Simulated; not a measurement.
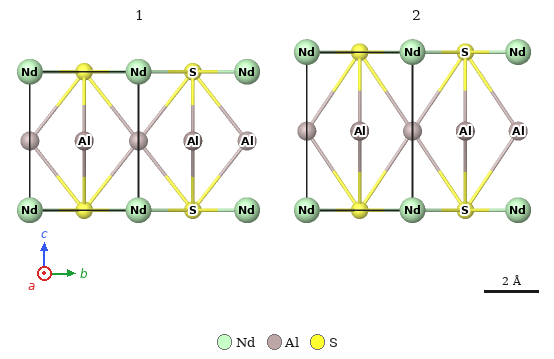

Two geometries of solid NdAl2S (a generated structure, set up in P4/mmm), drawn at one scale. One is the start of a relaxation, the other its converged end. A ball-and-stick model of the cell of the calculation, repeated 1 × 2 × 1 with one cell outlined, seen along the a axis.

Computed with DFT PBE, scalar-relativistic, plane waves, PAW; 4f electrons in the core of a trivalent norm-conserving potential. (plane-wave cutoff 660 eV; k-point mesh 12 × 12 × 10; occupations gaussian; smearing width 0.1 eV; no spin polarisation; cell and atoms relaxed; force threshold 0.01 eV/Å; at most 80 steps)

**Which one is relaxed?**

Structure 2 is the relaxed one. After 7 accepted moves (10 points after the start) the energy has fallen by 0.138 eV per cell of the calculation. All forces vanish by symmetry, so only the cell relaxes. Pressure: 0.32 GPa at the start and −0.01 GPa at the end. The line search rejected the trial step at point 4 of the run, counted from 0. At 2 points the geometry stayed and the basis and grid were re-selected for the new cell (energy shift of 1.4 meV per cell of the calculation at most each time). The atoms keep their places relative to the cell (all moves are under 0.005 Å). The volume changes by +8.0 %, with a = b 4.048 → 3.937 Å (−2.7 %), c 5.160 → 5.891 Å (+14.2 %). Some distances before and after: Al–S 3.279 → 3.543 Å, Nd–S 2.862 → 2.784 Å. The space group stays P4/mmm (No. 123).

Limits of the set-up: without a dispersion correction the spacing of layers or molecules that only dispersion holds together is unreliable.

Time and hardware: the PBE cell relaxation behind this (4 atoms in its input) took 5 min (wall time) on one thread of Intel Xeon at 2.7 GHz, with a peak memory of 0.71 GiB. The command was `dft run input.yaml --threads 1 --pin off --max-ram 2560MiB --backend cpu --events-out ev --progress --plain --runs-dir out`. The host was shared, and the program was a development build.
